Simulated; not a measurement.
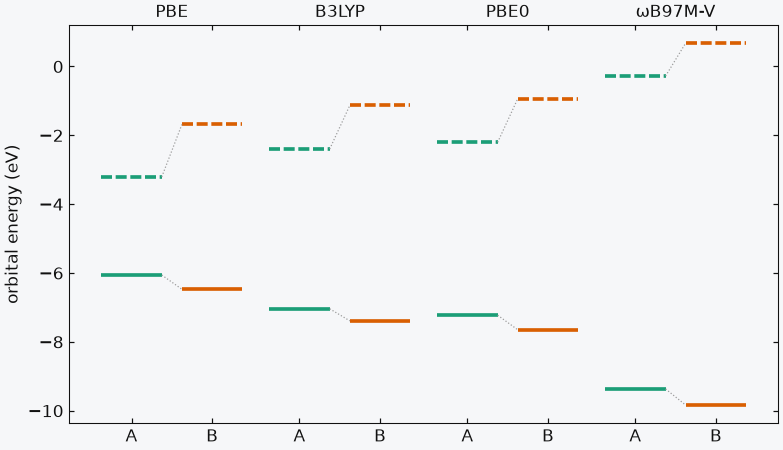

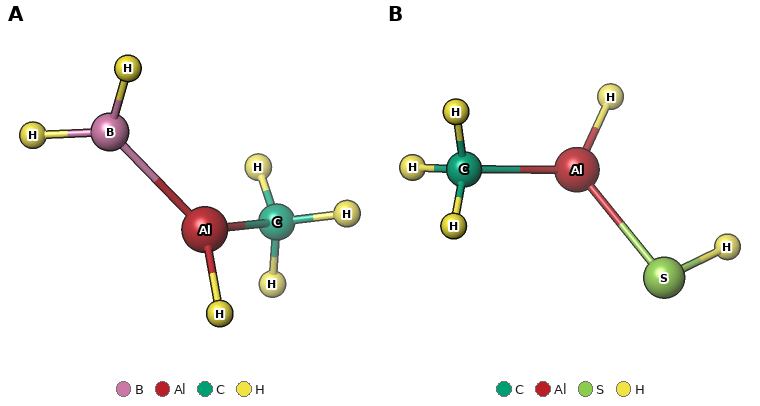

One change: A, CH₆AlB (SMILES [BH2][AlH][CH3]), becomes B, CH₅AlS (SMILES [CH3][AlH][SH]). BH₂ on Al is replaced by SH. HOMO (solid) and LUMO (dashed) computed in def2-TZVPP at PBE0-D4/def2-TZVP geometries, both minima by their frequencies, gas phase. Empty levels above zero depend strongly on the basis.

What does the change do to HOMO and LUMO?

PBE: the HOMO falls by 0.41 eV, the LUMO rises by 1.52 eV, and the separation goes from 2.85 to 4.79 eV. B3LYP: the HOMO falls by 0.35 eV, the LUMO rises by 1.27 eV, and the separation goes from 4.64 to 6.26 eV. PBE0: the HOMO falls by 0.42 eV, the LUMO rises by 1.27 eV, and the separation goes from 5.02 to 6.72 eV. ωB97M-V: the HOMO falls by 0.47 eV, the LUMO rises by 0.96 eV, and the separation goes from 9.09 to 10.52 eV.

Do the functionals agree on the effect?

They agree on the direction for both levels; the HOMO shift lies between −0.47 and −0.35 eV and the LUMO shift between 0.96 and 1.52 eV, while the separations themselves differ by up to 6.2 eV between functionals.
